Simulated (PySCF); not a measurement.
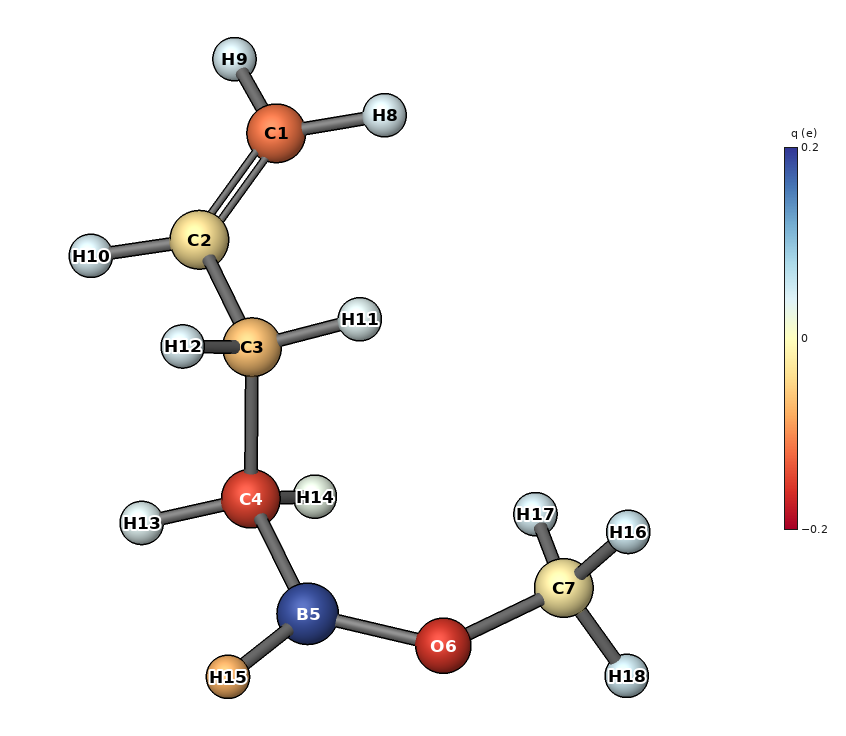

Atoms are coloured by their Hirshfeld charges. The computed structure is the end point of a GFN2-xTB optimisation. No frequency run is at hand to confirm it as a minimum. Level of theory: PBE0/pcSseg-1, gas phase (PySCF 2.14.0).

Give the Hirshfeld charges atom by atom.

```json
{"atom": "C1", "value (e)": "−0.11"}
{"atom": "C2", "value (e)": "−0.03"}
{"atom": "C3", "value (e)": "−0.06"}
{"atom": "C4", "value (e)": "−0.15"}
{"atom": "B5", "value (e)": "0.18"}
{"atom": "O6", "value (e)": "−0.15"}
{"atom": "C7", "value (e)": "−0.02"}
{"atom": "H8", "value (e)": "0.04"}
{"atom": "H9", "value (e)": "0.04"}
{"atom": "H10", "value (e)": "0.04"}
{"atom": "H11", "value (e)": "0.04"}
{"atom": "H12", "value (e)": "0.04"}
{"atom": "H13", "value (e)": "0.04"}
{"atom": "H14", "value (e)": "0.03"}
{"atom": "H15", "value (e)": "−0.07"}
{"atom": "H16", "value (e)": "0.05"}
{"atom": "H17", "value (e)": "0.05"}
{"atom": "H18", "value (e)": "0.05"}
```

The geometry is semi-empirical. Around B such bond lengths and angles can be off by a tenth of an ångström or more and by several degrees, and values that hang on the shape move with them.

Time and hardware: the PBE0/pcSseg-1 NMR shielding run behind this (18 atoms in its input) needed 36 s on one thread of Arm Neoverse V2, with a peak memory of 0.77 GiB. The host was shared, so the time is rough.
